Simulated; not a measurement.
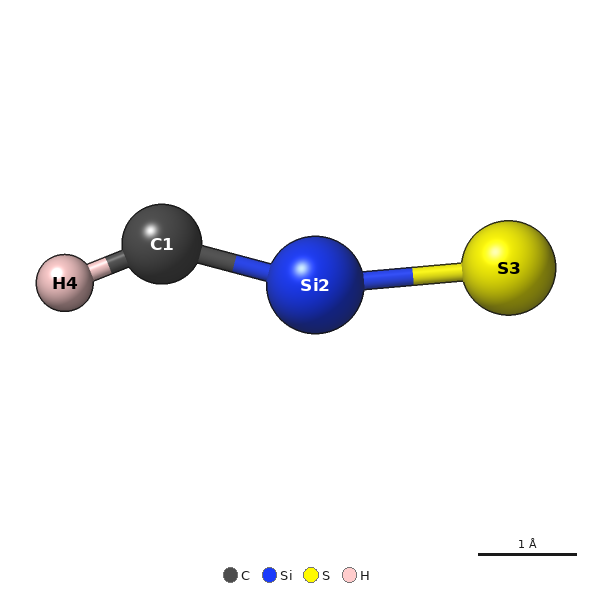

The species has charge −1 and is a spin singlet. The geometry was computed by an optimisation with PBE0-D4/def2-TZVPD. No frequency run is at hand to confirm it as a minimum.

Estimate the angles Si2–C1–H4, C1–Si2–S3.

```tsv
angle	degrees
Si2–C1–H4	143.2
C1–Si2–S3	160.0
```

Run time: the PBE0-D4/def2-TZVPD run behind this (4 atoms in its input) took 22 s of wall time on 2 threads of Arm Neoverse V1. The host was shared, so the time is rough. The program was a development build.
